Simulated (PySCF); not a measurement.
**Run report: BH2F (charge +1), single-point calculation**

System: BH2F, charge +1, multiplicity 2.
Method: RPA (PBE)/STO-3G, UKS (PySCF 2.14.0).

The geometry is that of the parent species in another charge or spin state. The geometry comes from this level: GFN2-xTB.

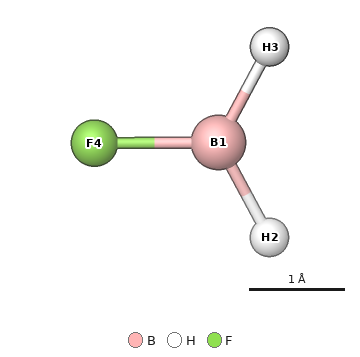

Figure 1. The structure (ball-and-stick view, seen at a tilt; atoms are numbered from 1 in the order of the input).

Input (calc.py)
```python
from pyscf import gto, dft
from pyscf.gw.urpa import URPA

mol = gto.Mole()
mol.atom = '''
B      0.056673     0.092975     0.001134
H      2.264686    -0.064194     0.029536
H     -1.092772     1.984553    -0.036755
F     -1.228587    -2.013314     0.006104
'''
mol.spin = 1
mol.verbose = 3
mol.unit = 'bohr'
mol.charge = 1
mol.max_memory = 1860
mol.basis = 'sto-3g'
mol.build()

mf = dft.UKS(mol, xc='pbe')
mf.grids.level = 5
mf.conv_tol = 1e-10
mf.kernel()
if not mf.converged:
    mf = mf.newton().run(mf.mo_coeff, mf.mo_occ)

rpa = URPA(mf, frozen=2)
rpa.kernel()
e_exx = mf.to_hf().energy_tot(mf.make_rdm1())
etot = e_exx + rpa.e_corr
print('Final energy', etot)
```

Hardware: 1 thread of Arm Neoverse V1, 24 GiB of memory available, shared host.

Launch command:
```bash
OMP_NUM_THREADS=1 python calc.py
```

Log
```
WARN: HOMO -0.297359585489993 >= LUMO -0.297359585489993

converged SCF energy = -123.641076406734  <S^2> = 0.75218091  2S+1 = 2.0021797
E(URPA) = -123.38653924548  E_corr = -0.180970065202633  E_hf = -123.205569180277
Final energy -123.38408575767862
```

Summary

| quantity | value |
| --- | --- |
| outcome | converged |
| total energy | −123.384086 hartree |
| SCF energy | −123.641076 hartree |
| correlation energy | −0.180970 hartree |
| basis functions | 12 |
| ⟨S²⟩ | 0.752 |
| wall time | 2.6 s |
| peak memory | 0.18 GiB |

Notes

The record of the run, not the program, notes: dipole of an ion depends on the origin.
